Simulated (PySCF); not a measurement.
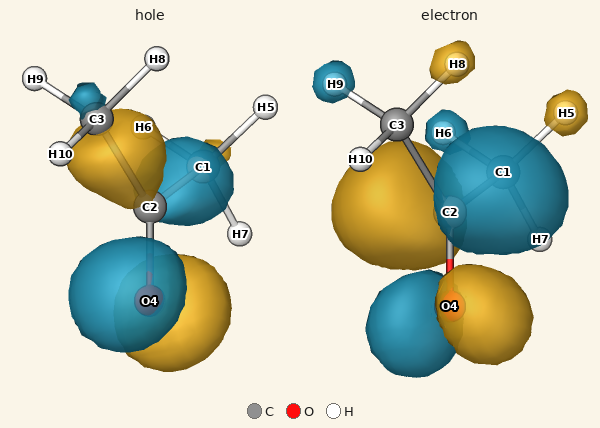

Figure. C3H6O, SMILES `CC(C)=O`. Leading natural transition orbital pair of S₁ (CIS singlet states); the surfaces enclose about 78 % of each orbital's density.

PySCF calculation, HF/aug-cc-pVDZ, gas phase; geometry: GFN2-xTB. No frequency check shows the geometry to be a minimum.

Geometry (Å), atoms numbered from 1:

```
C1       1.2678    0.6204   -0.0001
C2       0.0001   -0.1982    0.0000
C3      -1.2686    0.6190    0.0002
O4       0.0011   -1.4017   -0.0001
H5       1.2941    1.2590    0.8800
H6       1.2932    1.2597   -0.8802
H7       2.1366   -0.0322    0.0006
H8      -1.2961    1.2569    0.8803
H9      -1.2956    1.2576   -0.8799
H10     -2.1367   -0.0346   -0.0006
```

### Characterise the state.

5.29 eV (235 nm), f = 0.000 (dark), n → π*; the leading pair carries 100 %; hole on O4 (64 %), C2 (13 %) and C1 and C3 (9 % each), electron on C2 (44 %), O4 (33 %) and C1 and C3 (7 % each); their centroids lie 0.5 Å apart. The HOMO–LUMO gap is 12.06 eV.

Time and hardware: the PySCF run behind this (10 atoms in its input) needed 55 s of wall time on one thread of Intel Xeon Platinum 8259CL (Skylake/Cascade Lake). The host was shared with other jobs.
